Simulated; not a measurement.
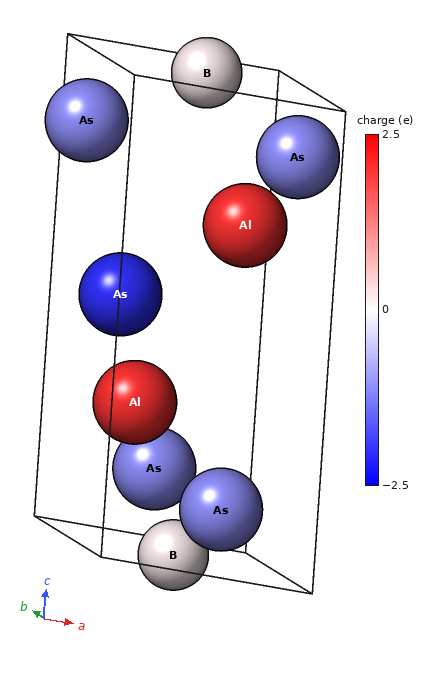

The image is a spheres-only drawing of a crystal, viewed slightly off an axis. The parallelepiped is the cell (the run's own, in a reduced setting). The atoms of this Al2BAs3 cell are coloured by their Bader charge.

The numbers come from an electronic-structure code, DFT PBE, scalar-relativistic, plane waves, PAW, using a 420 eV plane-wave basis, k-points about 0.23 Å⁻¹ apart, Gaussian smearing of 0.02 eV, no spin polarisation.

Interpret the colouring.

Most positive: Al; most negative: As. Charges: about Al +2.0 e; B +0.2 e; As -2.0 to -1.1 e.

Provenance: a structure type filled with these elements by a generator (whether the compound takes this form wasn't checked). Earlier steps of the study may have refined or changed the cell and positions. A calculation with the program used it as input.

Timing: the PBE single point behind this (6 atoms in its input) needed 2.6 min on one thread of Intel Xeon 6975P-C (Granite Rapids), with a peak memory of 1.1 GiB. The host was shared, so the time is rough. The program was a development build.
